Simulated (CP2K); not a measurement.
# The N K edge of aminoacetylene in the gas phase

The N K edge of one free molecule of aminoacetylene (C₂H₃N), computed by linear-response time-dependent DFT in CP2K (PBE with 45 % exact exchange, aug-cc-pVTZ basis) at a relaxed geometry; the core level is corrected by the GW2X method. Each line is drawn as a Gaussian of 0.6 eV full width. The dashed line marks the ionisation threshold.

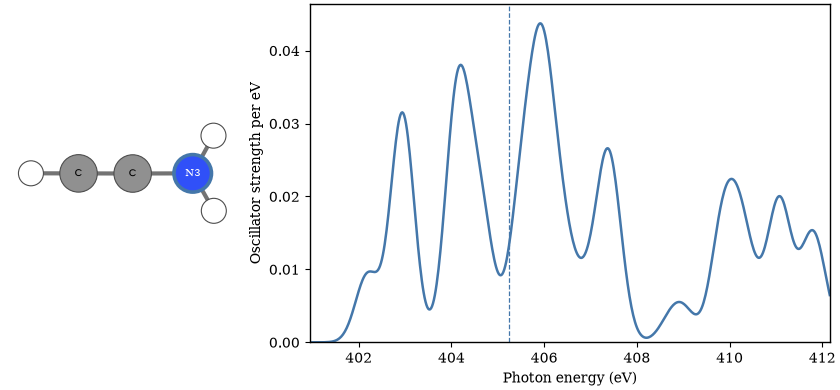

The first maximum lies at 402.9 eV, 2.3 eV below the threshold at 405.2 eV. Vibrations are left out, and the scale can be off by about 1 eV. Above the threshold the continuum is cut into single lines by the finite basis, so their positions mean little.

Run time: 27 s on 2 threads of Arm Neoverse V1, shared host (CP2K, core-level spectrum, PBEh(45%), all-electron, C2H3N, 6 atoms, basis aug-cc-pVTZ).
